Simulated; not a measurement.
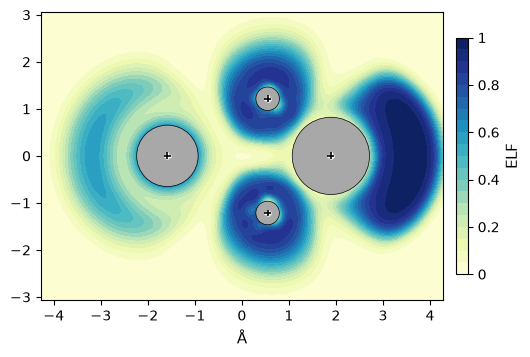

The ELF on a plane through atoms (crosses mark nuclei in the plane; grey discs cover the cores).

These are results of an electronic-structure code, isolated molecule in a Gaussian basis; Kohn-Sham density functional theory, functional PBE0, not measurements.

Candidates:
A. CH2ClGeSi (charge +1)
B. CH3F2GeSn (charge +1)

### Which system is this?

Candidate B: CH3F2GeSn on the plane of atoms F2, Ge4 and F3, which holds F, Ge and Sn. Ge–F (1.81 Å): the ELF peaks at about 0.80 in the valence shell of F, 0.6 Å from its nucleus, and is about 0.25 at the midpoint.

Run times: of two timed runs behind this (inputs of 6 to 8 atoms), the shorter needed 8.1 s of wall time and the longer 16 s, on 2 threads of Arm Neoverse V2. The hosts were shared, so the times are rough. The program was a development build.
